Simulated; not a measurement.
# GeF2 monolayer (1T), mode at q = (0, -0.5, 0) of 205.6i cm⁻¹, pattern of space group no. 13: energy from the parent against largest atomic shift, fitted and tested on a withheld row

System: GeF2 monolayer (1T), mode at q = (0, -0.5, 0) of 205.6i cm⁻¹, pattern of space group no. 13, 2 Ge and 4 F in the cell. Cell as run: a = 3.537, b = 6.127, c = 27.600 Å, angles 90.0, 90.0, 90.0°, 6 atoms. From the study “What GeF2 monolayer (1T) distorts into”.

Method: DFT PBEsol, scalar-relativistic, plane waves, PAW. Settings shared by all rows: cutoff 420 eV. Each path keeps the symmetry of its pattern, so a lower phase may lie along a pattern not tried. In a sheet or slab the interpolated bending branch near Γ is rough, since the rotational sum rule isn't imposed. The starting cell was built on a prototype and not taken from a measurement.

Computed values, one withheld:

| largest atomic shift (Å) | energy from the parent (meV/atom) |
| --- | --- |
| 0 | 0.00 |
| 0.04 | -2.30 |
| 0.08 | -8.93 |
| 0.14 | ? |
| 0.22 | -50.59 |
| 0.32 | -64.88 |
| 0.45 | 9.07 |

Q: What energy from the parent should the row at largest atomic shift = 0.14 Å hold? Fit a suitable law to the other rows.

**Law.** Measured from the parent, where it is zero, the energy is expanded in even powers of the amplitude, as for a mode whose two signs are alike. In symbols, E = c2 u² + c4 u⁴ + c6 u⁶, with energy from the parent in meV/atom.

**Fit.** Least squares on 5 rows gives c2 = -1442.26, c4 = 8464.4 and c6 = -5535.61.

| largest atomic shift (Å) | computed | fit | computed − fit |
| --- | --- | --- | --- |
| 0.04 | -2.30 | -2.286 | -0.014 |
| 0.08 | -8.93 | -8.885 | -0.045 |
| 0.22 | -50.59 | -50.605 | 0.015 |
| 0.32 | -64.88 | -64.876 | -0.004 |
| 0.45 | 9.07 | 9.069 | 0.001 |

The quadratic term is negative, so the parent is unstable along this mode; the fit's minimum lies at u = 0.306 Å, 65.4 meV/atom down.

**Prediction.** At largest atomic shift = 0.14 Å the law predicts -25.058 meV/atom. The computed value is -25.13 meV/atom, 0.072 below the prediction (0.3 % of it). The row lies between fitted rows, so this is an interpolation. The miss is 3.2 times the rms residual of the fit, 0.022.

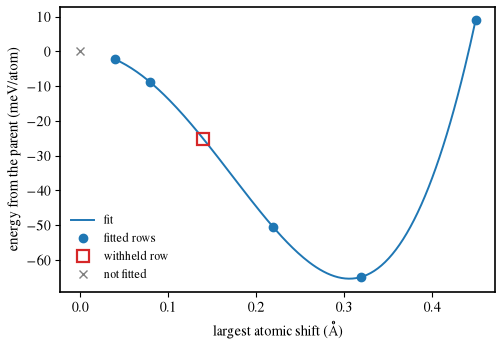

The rows, the fitted law and the withheld row.

Measured cost of this study's runs, whether or not they are used above (PBEsol, GeF2, cutoff 420 eV), all on 8 threads of Intel Xeon 6975P-C (Granite Rapids), shared host:

| run | atoms | k-mesh | q-mesh | runs | wall time |
| --- | --- | --- | --- | --- | --- |
| SCF | 3 | 6×6×1 | – | 1 | 1.3 s |
| cell relaxation | 3 | 9×9×1 | – | 2 | 1.4 to 5.6 s each |
| cell relaxation | 3 | 12×12×1 | – | 1 | 2.8 s |
| DFPT phonons and Raman tensors | 3 | 12×12×1 | – | 1 | 57 s |
| DFPT phonons | 3 | 12×12×1 | 6×6×1 | 1 | 2.3 min |
| SCF | 6 | 6×4×1 | – | 15 | 1.3 to 2.1 s each |
| cell relaxation | 6 | 6×4×1 | – | 1 | 52 s |
| cell relaxation | 6 | 8×4×1 | – | 1 | 14 s |
| DFPT phonons and Raman tensors | 6 | 8×4×1 | – | 1 | 2.6 min |

[Hosts, paths, dates, database ids (printed as entryN), source tags and the programs' standing remarks are cut or masked in the printed files.]
